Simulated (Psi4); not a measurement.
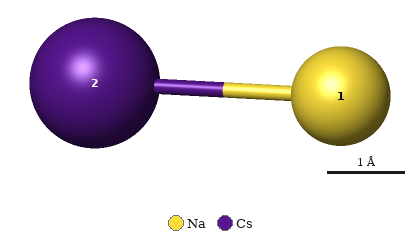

Fig. 1: The structure (ball-and-stick view, seen at a tilt; atoms are numbered from 1 in the order of the input). Sticks mark near contacts.

# Excited-state calculation of CsNa

- system: CsNa, SMILES [Na][Cs]
- method: TDHF/def2-TZVPP, UHF, core potentials def2 (Psi4 1.11)

The geometry comes from this level: GFN2-xTB.

Input file (job.inp):
```python
memory 1600 MB

molecule m {
  0 1
  Na     0.000000     0.000000     0.000000
  Cs     0.000000     0.000000     3.386320
  symmetry c1
}

set {
  basis       def2-TZVPP
  reference   uhf
  scf_type    df
  save_jk     true
  print       2
  level_shift 5.0
  maxiter     50
}

from psi4.driver.procrouting.response.scf_response import tdscf_excitations
e, wfn = energy('scf', return_wfn=True)
states = tdscf_excitations(wfn, states=6, tda=False)
print_variables()
```

Run on 1 thread of Intel Xeon (Granite Rapids), 192 GiB of memory available, shared host.

Command:
```bash
psi4 -n 1 job.inp job.out
```

The program's output:
```
Psi4 1.11 release

   => Loading Basis Set <=

    Name: DEF2-TZVPP
    Role: ORBITAL
    Keyword: BASIS

    !!!  WARNING: ECP capability is in beta. Please check occupations closely.  !!!

         ---------------------------------------------------------
                                   SCF
                              UHF Reference
                        1 Threads,   1525 MiB Core
         ---------------------------------------------------------

  ==> Geometry <==

    Molecular point group: c1
    Full point group: C_inf_v

    Geometry (in Angstrom), charge = 0, multiplicity = 1:

       Center              X                  Y                   Z               Mass
    ------------   -----------------  -----------------  -----------------  -----------------
         NA           0.000000000000     0.000000000000    -2.886941539940    22.989769282000
         CS           0.000000000000     0.000000000000     0.499378460060   132.905451961000

  Running in c1 symmetry.

  Rotational constants: A = ************  B =      0.07501  C =      0.07501 [cm^-1]
  Rotational constants: A = ************  B =   2248.62276  C =   2248.62276 [MHz]
  Nuclear repulsion =   15.470641834300952

  Charge       = 0
  Multiplicity = 1
  Electrons    = 20
  Nalpha       = 10
  Nbeta        = 10

  ==> Algorithm <==

  SCF Algorithm Type is DF.
  DIIS enabled.
  MOM disabled.
  Fractional occupation disabled.
  Guess Type is SAD.
  Energy threshold   = 1.00e-06
  Density threshold  = 1.00e-06
  Integral threshold = 1.00e-12

  ==> Primary Basis <==

  -AO BASIS SET INFORMATION:
    Name                   = DEF2-TZVPP
    Blend                  = DEF2-TZVPP
    Total number of shells = 24
    Number of primitives   = 42
    Number of AO           = 77
    Number of SO           = 68
    Maximum AM             = 3
    Spherical Harmonics    = TRUE

  -Contraction Scheme:
    Atom   Type   All Primitives // Shells:
   ------ ------ --------------------------
       1    NA     14s 8p 3d // 5s 4p 3d
       2    CS     7s 6p 3d 1f // 5s 3p 3d 1f

  -CORE POTENTIAL INFORMATION:
    Total number of shells   = 4
    Number of terms          = 10
    Number of core electrons = 46
    Maximum AM               = 3

  -Contraction Scheme:
    Atom   Type  #elec    All terms // Shells:
   ------ ------ ----- --------------------------
       1    NA      0
       2    CS     46   3s 3p 3d 1f // 1s 1p 1d 1f

   => Loading Basis Set <=

    Name: (DEF2-TZVPP AUX)
    Role: JKFIT
    Keyword: DF_BASIS_SCF

  ==> Integral Setup <==

  DFHelper Memory: AOs need 0.010 GiB; user supplied 1.118 GiB.
  SCF_SUBTYPE=INCORE selected. In-core MEM_DF algorithm will be used.
  Using in-core AOs.

  ==> MemDFJK: Density-Fitted J/K Matrices <==

    J tasked:                   Yes
    K tasked:                   Yes
    wK tasked:                   No
    Memory [MiB]:              1144
    Algorithm:                 Core
    Schwarz Cutoff:           1E-12
    Mask sparsity (%):       0.4758
    Fitting Condition:        1E-10

   => Auxiliary Basis Set <=

  -AO BASIS SET INFORMATION:
    Name                   = (DEF2-TZVPP AUX)
    Blend                  = DEF2-UNIVERSAL-JKFIT
    Total number of shells = 68
    Number of primitives   = 79
    Number of AO           = 308
    Number of SO           = 242
    Maximum AM             = 5
    Spherical Harmonics    = TRUE

  -Contraction Scheme:
    Atom   Type   All Primitives // Shells:
   ------ ------ --------------------------
       1    NA     16s 12p 9d 4f 1g // 13s 9p 7d 4f 1g
       2    CS     11s 10p 8d 5f 2g 1h // 11s 9p 7d 4f 2g 1h

  Minimum eigenvalue in the overlap matrix is 1.1911839489E-03.
  Reciprocal condition number of the overlap matrix is 2.9339158401E-04.
    Using symmetric orthogonalization.

  ==> Pre-Iterations <==

  SCF Guess: Superposition of Atomic Densities via on-the-fly atomic UHF (no occupation information).

   -------------------------
    Irrep   Nso     Nmo
   -------------------------
     A         68      68
   -------------------------
    Total      68      68
   -------------------------

  ==> Iterations <==

                           Total Energy        Delta E     RMS |[F,P]|

   @DF-UHF iter SAD:  -181.17352761992495   -1.81174e+02   0.00000e+00
   @DF-UHF iter   1:  -181.64833197128863   -4.74804e-01   2.03288e-03 ADIIS/DIIS
   @DF-UHF iter   2:  -181.69135515321051   -4.30232e-02   5.38747e-04 ADIIS/DIIS
   @DF-UHF iter   3:  -181.69498941246604   -3.63426e-03   2.14432e-04 ADIIS/DIIS
   @DF-UHF iter   4:  -181.69601106443892   -1.02165e-03   6.91219e-05 DIIS
   @DF-UHF iter   5:  -181.69610168286695   -9.06184e-05   1.54991e-05 DIIS
   @DF-UHF iter   6:  -181.69610582567967   -4.14281e-06   6.31718e-06 DIIS
   @DF-UHF iter   7:  -181.69610660859649   -7.82917e-07   1.14753e-06 DIIS
   @DF-UHF iter   8:  -181.69610662234152   -1.37450e-08   3.07078e-07 DIIS
  Energy and wave function converged.

  ==> Post-Iterations <==

   @Spin Contamination Metric:  -5.329070518E-15
   @S^2 Expected:                0.000000000E+00
   @S^2 Observed:               -5.329070518E-15
   @S   Expected:                0.000000000E+00
   @S   Observed:                0.000000000E+00

    Orbital Energies [Eh]
    ---------------------

    Alpha Occupied:

       1A    -40.444590     2A     -2.766465     3A     -1.487467
       4A     -1.486050     5A     -1.486050     6A     -1.320266
       7A     -0.684433     8A     -0.682800     9A     -0.682800
      10A     -0.140376

    Alpha Virtual:

      11A      0.000803    12A      0.022788    13A      0.022788
      14A      0.035157    15A      0.039419    16A      0.039419
      17A      0.045384    18A      0.045384    19A      0.048492
      20A      0.059045    21A      0.091601    22A      0.091601
      23A      0.110856    24A      0.132486    25A      0.132486
      26A      0.132631    27A      0.132782    28A      0.132782
      29A      0.149896    30A      0.260368    31A      0.278916
      32A      0.278916    33A      0.311182    34A      0.311182
      35A      0.319828    36A      0.319828    37A      0.368729
      38A      0.435048    39A      0.435048    40A      0.484505
      41A      0.484505    42A      0.489700    43A      0.489700
      44A      0.518596    45A      0.619778    46A      0.772245
      47A      1.249892    48A      1.249892    49A      1.254643
      50A      1.254643    51A      1.268084    52A      1.268084
      53A      1.274626    54A      1.274626    55A      1.289618
      56A      1.307449    57A      1.308883    58A      1.308883
      59A      1.515389    60A      1.515389    61A      1.588267
      62A      3.970677    63A      6.211457    64A      6.211457
      65A      6.221635    66A      6.221635    67A      6.234163
      68A     20.063450

    Beta Occupied:

       1A    -40.444590     2A     -2.766465     3A     -1.487467
       4A     -1.486050     5A     -1.486050     6A     -1.320266
       7A     -0.684433     8A     -0.682800     9A     -0.682800
      10A     -0.140376

    Beta Virtual:

      11A      0.000803    12A      0.022788    13A      0.022788
      14A      0.035157    15A      0.039419    16A      0.039419
      17A      0.045384    18A      0.045384    19A      0.048492
      20A      0.059045    21A      0.091601    22A      0.091601
      23A      0.110856    24A      0.132486    25A      0.132486
      26A      0.132631    27A      0.132782    28A      0.132782
      29A      0.149896    30A      0.260368    31A      0.278916
      32A      0.278916    33A      0.311182    34A      0.311182
      35A      0.319828    36A      0.319828    37A      0.368729
      38A      0.435048    39A      0.435048    40A      0.484505
      41A      0.484505    42A      0.489700    43A      0.489700
      44A      0.518596    45A      0.619778    46A      0.772245
      47A      1.249892    48A      1.249892    49A      1.254643
      50A      1.254643    51A      1.268084    52A      1.268084
      53A      1.274626    54A      1.274626    55A      1.289618
      56A      1.307449    57A      1.308883    58A      1.308883
      59A      1.515389    60A      1.515389    61A      1.588267
      62A      3.970677    63A      6.211457    64A      6.211457
      65A      6.221635    66A      6.221635    67A      6.234163
      68A     20.063450

    Final Occupation by Irrep:
              A
    DOCC [    10 ]
    SOCC [     0 ]
    NA   [    10 ]
    NB   [    10 ]

  @DF-UHF Final Energy:  -181.69610662234152

   => Energetics <=

    Nuclear Repulsion Energy =             15.4706418343009524
    One-Electron Energy =                -291.9708804039184997
    Two-Electron Energy =                  94.8041319472759909
    Total Energy =                       -181.6961066223415173

  UHF NO Occupations:
  HONO-2 :    8  A 2.0000000
  HONO-1 :    9  A 2.0000000
  HONO-0 :   10  A 2.0000000
  LUNO+0 :   11  A 0.0000000
  LUNO+1 :   12  A 0.0000000
  LUNO+2 :   13  A 0.0000000
  LUNO+3 :   14  A 0.0000000

Computation Completed

Properties will be evaluated at   0.000000,   0.000000,   0.000000 [a0]

Properties computed using the SCF density matrix

 Multipole Moments:

 ------------------------------------------------------------------------------------
     Multipole            Electronic (a.u.)      Nuclear  (a.u.)        Total (a.u.)
 ------------------------------------------------------------------------------------

 L = 1.  Multiply by 2.5417464519 to convert [e a0] to [Debye]
 Dipole X            :          0.0000000            0.0000000            0.0000000
 Dipole Y            :          0.0000000            0.0000000            0.0000000
 Dipole Z            :         53.6431888          -51.5176207            2.1255681
 Magnitude           :                                                    2.1255681

 ------------------------------------------------------------------------------------

	total time  =          1 seconds =       0.02 minutes

******************************************************************************************
**********                               WARNING                                **********
**********       The names of excited state variables changed between 1.5       **********
**********     and 1.6. For a quick solution, remove the symmetry specifier     **********
**********   from the variable name. For full details, see 'Notes on Psivars'   **********
**********                        in the documentation.                         **********
******************************************************************************************

         ---------------------------------------------------------
                         TDSCF excitation energies
         ---------------------------------------------------------

  ==> Options <==

     Residual threshold  : 1.0000e-04
     Initial guess       : denominators
     Reference           : UHF
     Solver type         : RPA (Hamiltonian)

  ==> Requested Excitations <==

      6 singlet states with A symmetry

  ==> Seeking the lowest 6 singlet states with A symmetry

                        Generalized Hamiltonian Solver

  ==> Options <==

    Max number of iterations        = 60
    Eigenvector tolerance           = 1.0000e-04
    Max number of expansion vectors = 1200

  => Iterations <=
                              Max[D[value]]     Max[|R|]   # vectors
  HamiltonianSolver iter   1:   7.38057e-02  1.82593e-01     24
  HamiltonianSolver iter   2:   5.91544e-02  9.37845e-02     36
  HamiltonianSolver iter   3:   2.82694e-03  2.13227e-02     48
  HamiltonianSolver iter   4:   1.79400e-04  3.96616e-03     60
  HamiltonianSolver iter   5:   6.96094e-06  8.20231e-04     72
  HamiltonianSolver iter   6:   1.41453e-07  1.14443e-04     82
  HamiltonianSolver iter   7:   2.65591e-09  9.54897e-05     88      Converged

******************************************************************************************
**********                               WARNING                                **********
**********  Length-gauge rotatory strengths are **NOT** gauge-origin invariant  **********
******************************************************************************************

                                    Excitation Energy         Total Energy        Oscillator Strength             Rotatory Strength
     #   Sym: GS->ES (Trans)        au              eV              au          au (length)    au (velocity)    au (length)    au (velocity)
    ---- -------------------- --------------- --------------- --------------- --------------- --------------- --------------- ---------------
     1        A->A (1 A)       0.05377         1.46321        -181.64233       0.0000          0.0000          0.0000          0.0000
     2        A->A (1 A)       0.06050         1.64633        -181.63561       0.5791          0.5565          0.0000          0.0000
     3        A->A (1 A)       0.07091         1.92946        -181.62520       0.5513          0.5373          0.0000         -0.0000
     4        A->A (1 A)       0.07091         1.92946        -181.62520       0.5513          0.5373         -0.0000         -0.0000
     5        A->A (1 A)       0.07167         1.95026        -181.62444       0.0000          0.0000         -0.0000         -0.0000
     6        A->A (1 A)       0.07167         1.95026        -181.62444       0.0000          0.0000          0.0000         -0.0000

Contributing excitations and de-excitations
Only contributions with abs(coeff) > 1.00e-01 will be printed:

Excited State    1 (1 A):   0.05377 au   847.34 nm f = 0.0000
Alpha orbitals:
  Sums of squares: Xssq =  5.298678e-01; Yssq =  2.986777e-02; Xssq - Yssq =  5.000000e-01
     10a (a) ->  11a (a)    0.130512 ( 1.703%)
     10a (a) ->  19a (a)    0.400374 (16.030%)
     10a (a) ->  20a (a)    0.471257 (22.208%)
     10a (a) ->  23a (a)    0.270730 ( 7.329%)
     10a (a) ->  26a (a)   -0.177509 ( 3.151%)
     10a (a) ->  30a (a)   -0.152144 ( 2.315%)
     10a (a) <-  20a (a)    0.102383 ( 1.048%)
Beta orbitals:
  Sums of squares: Xssq =  5.298678e-01; Yssq =  2.986777e-02; Xssq - Yssq =  5.000000e-01
     10a (b) ->  11a (b)   -0.130512 ( 1.703%)
     10a (b) ->  19a (b)   -0.400374 (16.030%)
     10a (b) ->  20a (b)   -0.471257 (22.208%)
     10a (b) ->  23a (b)   -0.270730 ( 7.329%)
     10a (b) ->  26a (b)    0.177509 ( 3.151%)
     10a (b) ->  30a (b)    0.152144 ( 2.315%)
     10a (b) <-  20a (b)   -0.102383 ( 1.048%)

Excited State    2 (1 A):   0.06050 au   753.09 nm f = 0.5791
Alpha orbitals:
  Sums of squares: Xssq =  5.133993e-01; Yssq =  1.339933e-02; Xssq - Yssq =  5.000000e-01
     10a (a) ->  11a (a)   -0.682400 (46.567%)
     10a (a) ->  14a (a)   -0.183562 ( 3.369%)
Beta orbitals:
  Sums of squares: Xssq =  5.133993e-01; Yssq =  1.339933e-02; Xssq - Yssq =  5.000000e-01
     10a (b) ->  11a (b)   -0.682400 (46.567%)
     10a (b) ->  14a (b)   -0.183562 ( 3.369%)

Excited State    3 (1 A):   0.07091 au   642.58 nm f = 0.5513
Alpha orbitals:
  Sums of squares: Xssq =  5.093444e-01; Yssq =  9.344424e-03; Xssq - Yssq =  5.000000e-01
     10a (a) ->  13a (a)   -0.664583 (44.167%)
     10a (a) ->  15a (a)   -0.254321 ( 6.468%)
Beta orbitals:
  Sums of squares: Xssq =  5.093444e-01; Yssq =  9.344424e-03; Xssq - Yssq =  5.000000e-01
     10a (b) ->  13a (b)   -0.664583 (44.167%)
     10a (b) ->  15a (b)   -0.254321 ( 6.468%)

Excited State    4 (1 A):   0.07091 au   642.58 nm f = 0.5513
Alpha orbitals:
  Sums of squares: Xssq =  5.093444e-01; Yssq =  9.344424e-03; Xssq - Yssq =  5.000000e-01
     10a (a) ->  12a (a)   -0.664583 (44.167%)
     10a (a) ->  16a (a)    0.254321 ( 6.468%)
Beta orbitals:
  Sums of squares: Xssq =  5.093444e-01; Yssq =  9.344424e-03; Xssq - Yssq =  5.000000e-01
     10a (b) ->  12a (b)   -0.664583 (44.167%)
     10a (b) ->  16a (b)    0.254321 ( 6.468%)

Excited State    5 (1 A):   0.07167 au   635.73 nm f = 0.0000
Alpha orbitals:
  Sums of squares: Xssq =  5.017839e-01; Yssq =  1.783852e-03; Xssq - Yssq =  5.000000e-01
     10a (a) ->  13a (a)    0.540066 (29.167%)
     10a (a) ->  15a (a)   -0.357124 (12.754%)
     10a (a) ->  21a (a)   -0.255399 ( 6.523%)
     10a (a) ->  27a (a)   -0.123969 ( 1.537%)
Beta orbitals:
  Sums of squares: Xssq =  5.017839e-01; Yssq =  1.783852e-03; Xssq - Yssq =  5.000000e-01
     10a (b) ->  13a (b)   -0.540066 (29.167%)
     10a (b) ->  15a (b)    0.357124 (12.754%)
     10a (b) ->  21a (b)    0.255399 ( 6.523%)
     10a (b) ->  27a (b)    0.123969 ( 1.537%)

Excited State    6 (1 A):   0.07167 au   635.73 nm f = 0.0000
Alpha orbitals:
  Sums of squares: Xssq =  5.017839e-01; Yssq =  1.783852e-03; Xssq - Yssq =  5.000000e-01
     10a (a) ->  12a (a)    0.540066 (29.167%)
     10a (a) ->  16a (a)    0.357124 (12.754%)
     10a (a) ->  22a (a)    0.255399 ( 6.523%)
     10a (a) ->  28a (a)   -0.123969 ( 1.537%)
Beta orbitals:
  Sums of squares: Xssq =  5.017839e-01; Yssq =  1.783852e-03; Xssq - Yssq =  5.000000e-01
     10a (b) ->  12a (b)   -0.540066 (29.167%)
     10a (b) ->  16a (b)   -0.357124 (12.754%)
     10a (b) ->  22a (b)   -0.255399 ( 6.523%)
     10a (b) ->  28a (b)    0.123969 ( 1.537%)

******************************************************************************************
**********                               WARNING                                **********
**********       The names of excited state variables changed between 1.5       **********
**********     and 1.6. For a quick solution, remove the symmetry specifier     **********
**********   from the variable name. For full details, see 'Notes on Psivars'   **********
**********                        in the documentation.                         **********
******************************************************************************************

  Variable Map:
  ----------------------------------------------------------------------------
  "CURRENT ENERGY"           =>    -181.696106622342
  "CURRENT REFERENCE ENERGY" =>    -181.696106622342
  "DD SOLVATION ENERGY"      =>       0.000000000000
  "HF KINETIC ENERGY"        =>     167.468409980659
  "HF POTENTIAL ENERGY"      =>    -349.164516603000
  "HF TOTAL ENERGY"          =>    -181.696106622342
  "HF VIRIAL RATIO"          =>       2.084957495227
  "NUCLEAR REPULSION ENERGY" =>      15.470641834301
  "ONE-ELECTRON ENERGY"      =>    -291.970880403918
  "PCM POLARIZATION ENERGY"  =>       0.000000000000
  "PE ENERGY"                =>       0.000000000000
  "SCF ITERATION ENERGY"     =>    -181.696106622342
  "SCF ITERATIONS"           =>       8.000000000000
  "SCF TOTAL ENERGY"         =>    -181.696106622342
  "TWO-ELECTRON ENERGY"      =>      94.804131947276

  Array Variable Map:
  ----------------------------------------------------------------------------
  "CURRENT DIPOLE"           =>       0.000000001069 ... 2.125568131360 1 by 3
  "SCF DIPOLE"               =>       0.000000001069 ... 2.125568131360 1 by 3
  "SCF TOTAL ENERGIES"       =>    -181.173527619925 ... -181.696106622342 1 by 9

    Psi4 run time: 0:00:01.71
```

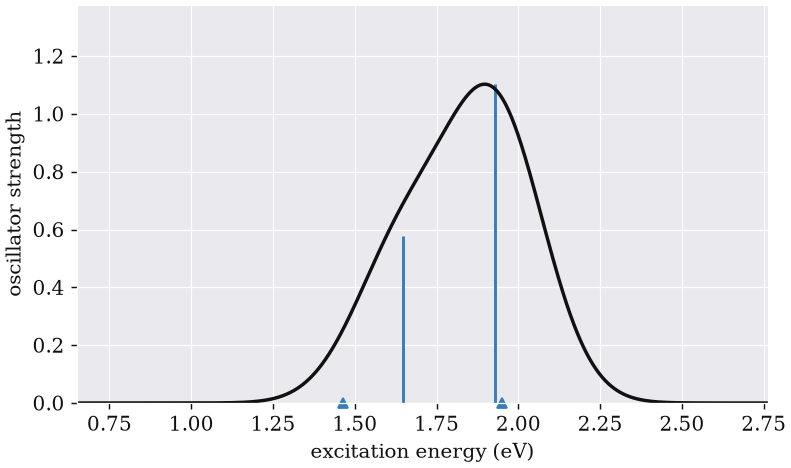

Fig. 2: Computed excitations as sticks (degenerate states added up, dark ones marked on the axis), with a Gaussian envelope of 0.35 eV full width at half maximum, scaled to the tallest. Of the 6 states the lowest lies at 1.46 eV (f = 0.000); the strongest line is at 1.93 eV, or 643 nm (f = 1.103, summed over 2 states that lie within 0.004 eV).

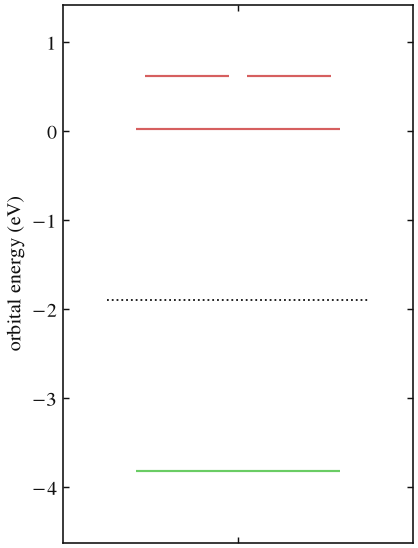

Fig. 3: Orbital energies near the frontier; the dotted line parts filled from empty levels, and levels within 0.02 eV of each other stand side by side. Highest filled −3.82 eV, lowest empty 0.02 eV, 3.84 eV apart.

Summary:

- outcome: converged
- total energy: −181.696107 hartree
- basis functions: 68
- HOMO: −3.82 eV
- LUMO: 0.02 eV
- dipole moment: 5.40 D
- lowest excitation: 1.46 eV
- wall time: 2.9 s
- peak memory: 0.2 GiB

Notes:

Settings noted for this run: print set to 2; level_shift set to 5.0.
